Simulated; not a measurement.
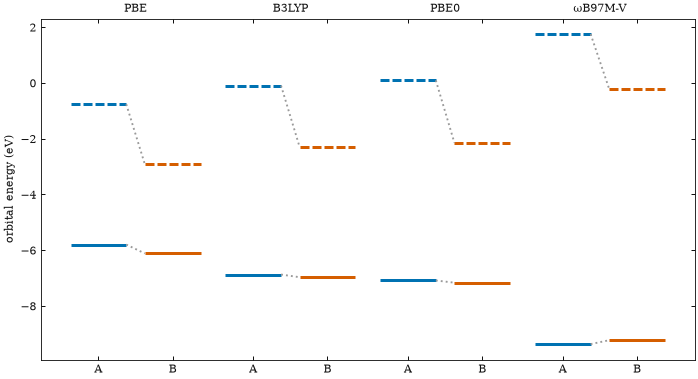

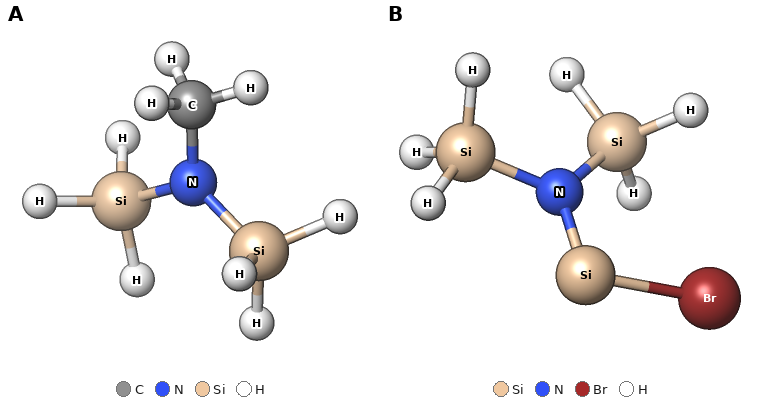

One change: A, CH₉NSi₂ (SMILES CN([SiH3])[SiH3]), becomes B, Si₃NH₆Br (SMILES [SiH3]N([SiH3])[Si]Br). CH₃ on N is replaced by SiBr (bound through Si). HOMO (solid) and LUMO (dashed) computed in def2-TZVPP at PBE0-D4/def2-TZVP geometries, both minima by their frequencies, gas phase. Empty levels above zero depend strongly on the basis.

Q: What does the change do to HOMO and LUMO?

A: PBE: the HOMO falls by 0.32 eV, the LUMO falls by 2.15 eV, and the separation goes from 5.03 to 3.20 eV. B3LYP: the HOMO falls by 0.10 eV, the LUMO falls by 2.20 eV, and the separation goes from 6.78 to 4.67 eV. PBE0: the HOMO falls by 0.08 eV, the LUMO falls by 2.24 eV, and the separation goes from 7.18 to 5.02 eV. ωB97M-V: the HOMO rises by 0.14 eV, the LUMO falls by 1.97 eV, and the separation goes from 11.12 to 9.01 eV.

Q: Do the functionals agree on the effect?

A: Not on every direction; the HOMO shift lies between −0.32 and 0.14 eV and the LUMO shift between −2.24 and −1.97 eV, while the separations themselves differ by up to 6.1 eV between functionals.

Note: one conformer of each flexible molecule.
